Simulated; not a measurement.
**CH6BNS: atomisation energy from a Python script**

A script is to give an atomisation energy; the system is CH6BNS. SMILES: BSCN.

Program: an electronic-structure code, driven from Python. Level of theory: r2SCAN/6-31G*. These are calculated values, not measurements.

## (1) The structure

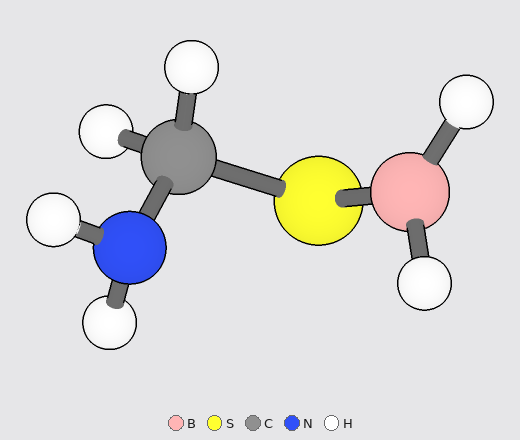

The structure that the script starts from, seen from a chosen angle (boron pink, sulfur yellow, carbon grey, nitrogen blue, hydrogen white).

No structure file is read: the coordinates are typed or built in the script.

## (2) Script

run_tae.py reads:

```python
'''Energy to split CH6BNS into its atoms.'''

from collections import Counter

import dft
from ase import Atoms

BASIS_SET = '6-31G*'
FUNCTIONAL = 'r2scan'


def energy(molecule, charge=0, unpaired=0):
    calc = (
        molecule.calculation()
        .basis(gaussian=BASIS_SET)
        .functional(FUNCTIONAL)
    )
    if charge:
        calc = calc.charge(charge)
    if unpaired:
        calc = calc.spin('collinear', total=unpaired)
    report = calc.run(threads=1, backend='cpu').report
    if report['published_state_doubts']:
        print('  doubts:', report['published_state_doubts'])
    return report['free_energy_ev']


def main() -> None:
    atoms = Atoms(['B', 'S', 'C', 'N', 'H', 'H', 'H', 'H', 'H', 'H'], positions=[
        (-0.9848, 1.5876, 0.1848),
        (-1.1844, -0.0527, 1.0169),
        (0.428, -0.6429, 0.4713),
        (0.5363, -0.895, -0.9533),
        (-1.3951, 1.7594, -0.9602),
        (-0.5631, 2.5619, 0.7538),
        (0.7219, -1.578, 1.042),
        (1.2787, 0.1253, 0.7281),
        (-0.1785, -1.6917, -1.0904),
        (1.4241, -1.225, -1.1899),
    ])
    ch6bns = dft.Crystal.molecule_from_ase(atoms)

    # Hund ground states
    unpaired = {'B': 1, 'S': 2, 'C': 2, 'N': 3, 'H': 1}
    counts = Counter(site.symbol for site in ch6bns.cartesian_sites)
    atom_energy = {s: energy(dft.Crystal.molecule().atom(s, (0, 0, 0)), 0, unpaired[s]) for s in counts}
    whole = energy(ch6bns, 0, 0)
    for s, e in atom_energy.items():
        print(f'{s:2s} x{counts[s]}  {e:14.5f} eV')
    print(f'CH6BNS: {whole:.5f} eV')
    split = sum(counts[s] * e for s, e in atom_energy.items()) - whole
    print(f'atomisation energy (no zero-point term): {split:.3f} eV, {split / sum(counts.values()):.3f} eV an atom')


if __name__ == '__main__':
    main()
```

## (3) The calls as engine input

The package turns the script's settings into the engine's input (first run):

```yaml
crystal:
  periodic: [false, false, false]
  atoms:
    - { symbol: B, position_ang: [0.0, 0.0, 0.0] }
basis:
  gaussian:
    orbitals: "6-31G*"
hamiltonian:
  xc: r2scan
magnetization:
  spin_polarized: true
  initial_magnetization: 1.0
```

## (4) The run

Launch:

```
$ python run_tae.py
```

What it wrote:

```text
B  x1      -670.13826 eV
S  x1    -10831.68955 eV
C  x1     -1029.12978 eV
N  x1     -1484.70037 eV
H  x6       -13.55744 eV
CH6BNS: -14131.71202 eV
atomisation energy (no zero-point term): 34.709 eV, 3.471 eV an atom
```

Run time: 10 s. Hardware: 1 thread of Arm Neoverse V1, shared host; peak memory 0.2 GiB.

## (5) Inputs of later runs

The engine's inputs for some of the other runs:

Run 2, against run 1:

```diff
@@ -4 +4 @@
-    - { symbol: B, position_ang: [0.0, 0.0, 0.0] }
+    - { symbol: S, position_ang: [0.0, 0.0, 0.0] }
@@ -12 +12 @@
-  initial_magnetization: 1.0
+  initial_magnetization: 2.0
```

Run 3, against run 1:

```diff
@@ -4 +4 @@
-    - { symbol: B, position_ang: [0.0, 0.0, 0.0] }
+    - { symbol: C, position_ang: [0.0, 0.0, 0.0] }
@@ -12 +12 @@
-  initial_magnetization: 1.0
+  initial_magnetization: 2.0
```

Run 4, against run 1:

```diff
@@ -4 +4 @@
-    - { symbol: B, position_ang: [0.0, 0.0, 0.0] }
+    - { symbol: "N", position_ang: [0.0, 0.0, 0.0] }
@@ -12 +12 @@
-  initial_magnetization: 1.0
+  initial_magnetization: 3.0
```

## (6) The engine's runs

The 6 runs, in the order started:

```tsv
run	system	unpaired or total moment	energy (eV)	<S²>	SCF cycles	CPU time (s)
1	B	1	-670.1383	0.75	99	1.6
2	S	2	-10831.6895	2.00	26	1.1
3	C	2	-1029.1298	2.00	27	0.63
4	N	3	-1484.7004	3.75	11	0.45
5	H	1	-13.5574	0.75	7	0.41
6	CH6BNS	not set	-14131.7120	0.00	19	5.4
```

Totals carry meaning only in balanced differences at one level of theory.

## (7) Results

| quantity | value |
| --- | --- |
| atomisation energy, no zero point | 34.709 eV |
| runs compared | 6 |

Zero-point motion and spin-orbit terms of the atoms are left out, and both would lower it. 34.709 eV from the electronic energies, without the zero-point term. The geometry is a force-field or estimated start, not a minimum of this method, and the basis set is short of its limit. All parts are taken at fixed geometry, without zero-point energy.
